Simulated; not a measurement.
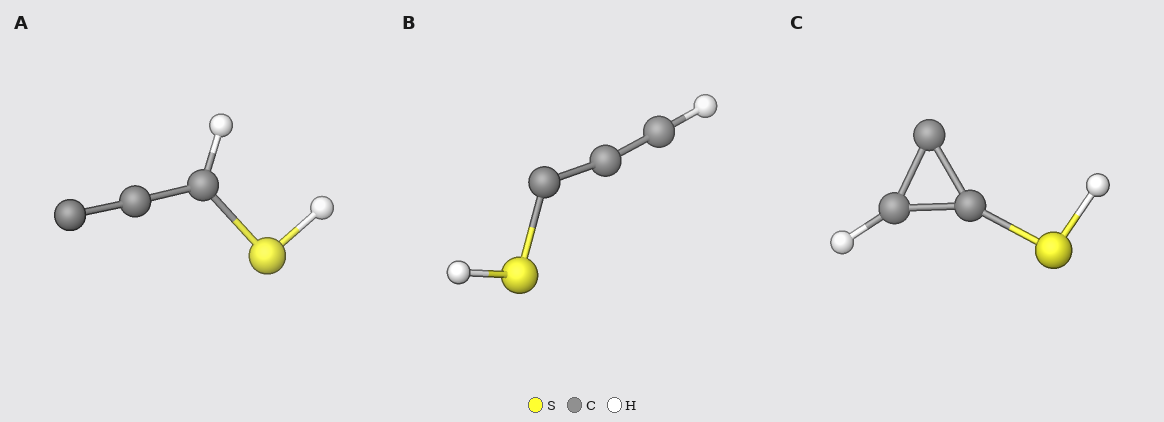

3 stationary structures of one formula. Geometries: PBE-D4/def2-SVP. Electronic energies: PBE-D4/def2-SVP, without zero-point energy. No frequency run is at hand to confirm each as a minimum.

### Which is lowest in energy, and by how much?

C is lowest (Cs); B lies 35.0 kJ/mol above it (Cs), A lies 65.7 kJ/mol above it (Cs).

Timing: 3 timed runs behind this (inputs of 6 atoms) needed 6 to 15 s of wall time each, on 2 threads of Arm Neoverse V1. The hosts were shared, so the times are rough. The program was a development build.
